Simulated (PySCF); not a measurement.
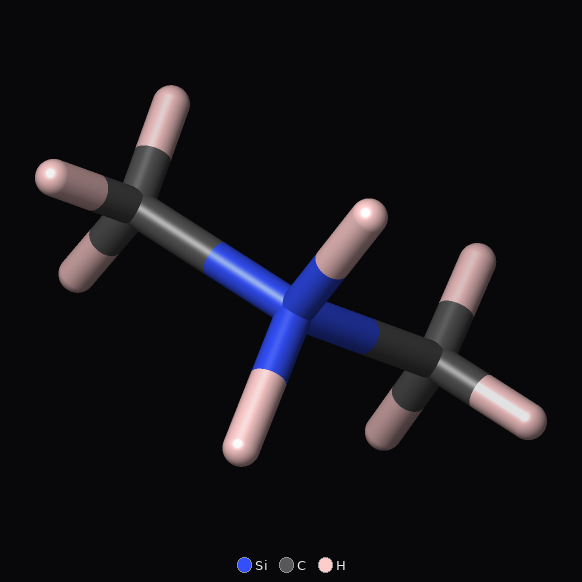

The picture comes from a calculation with PySCF.

Rendered structure (stick style).

Description:

It has 11 atoms: 2 carbon, 8 hydrogen and 1 silicon (C₂H₈Si). The point group is C2v. Coordination: 1 Si tetrahedral; 2 C tetrahedral.

Run time: a run of the PBE0-D4/def2-TZVP calculation behind this (11 atoms in its input) took 2.9 min (wall time) on 4 threads of Arm Neoverse V2. The host was shared with other jobs.
